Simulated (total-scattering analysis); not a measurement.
# Cooling V₄₆Fe₅₄: from the melt to an amorphous solid

Shown are three simulated samples of V₄₆Fe₅₄ that differ in temperature. The method: classical molecular dynamics, Finnis-Sinclair V-Fe potential (Mendelev, file VFe_mm.eam.fs of the LAMMPS distribution). Each curve is an average over some 8 ps. The melt was made from a random start and cooled at 50 K/ps.

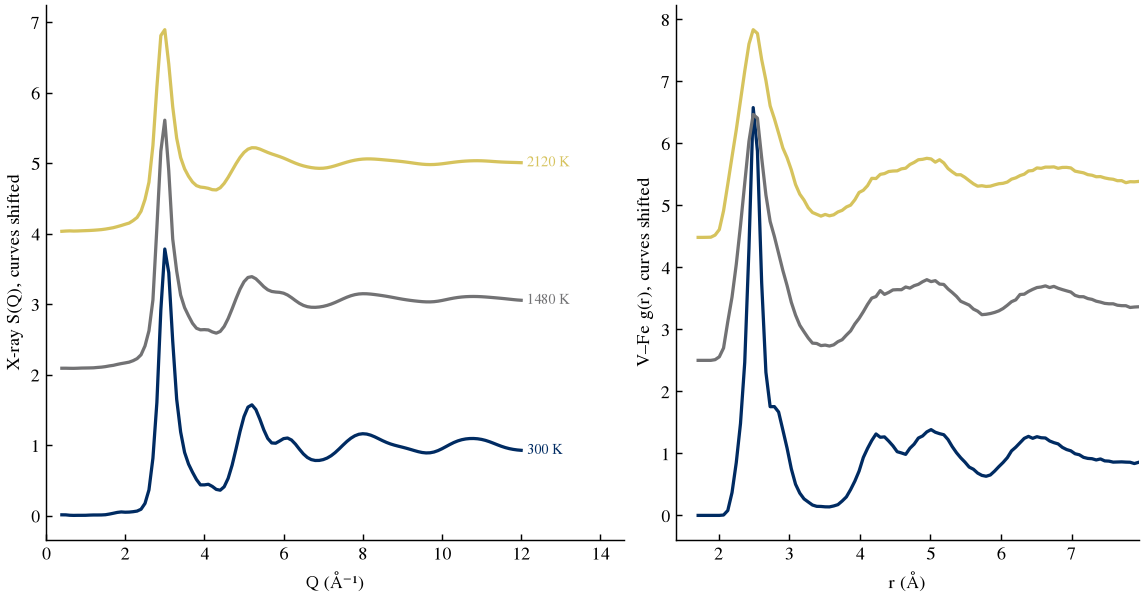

| temperature (K) | density (g/cm³) | highest peak of S(Q) (Å⁻¹) | S there | V–Fe distance (Å) | Fe around V up to 3.5 Å |
| --- | --- | --- | --- | --- | --- |
| 300 | 7.14 | 3.02 | 3.81 | 2.51 | 8.5 |
| 1480 | 6.93 | 3.00 | 3.53 | 2.51 | 8.3 |
| 2120 | 6.76 | 2.96 | 2.94 | 2.50 | 8.1 |

On cooling from 2120 to 300 K the highest peak of S(Q) grows from 2.94 to 3.81: the colder the sample, the sharper its local order. The hottest sample is 5.4 % less dense than the coldest. At 300 K the atoms hardly diffuse any more, yet the curve still looks like a liquid's: broad waves and no sharp lines. That is what marks an amorphous solid. So fast a quench leaves no time for crystals; at ordinary rates they may well form.

Measured cost: 60 s on 1 thread of Arm Neoverse V1, shared host (LAMMPS, dynamics of 51115 steps in all, V139Fe161, 600 atoms).
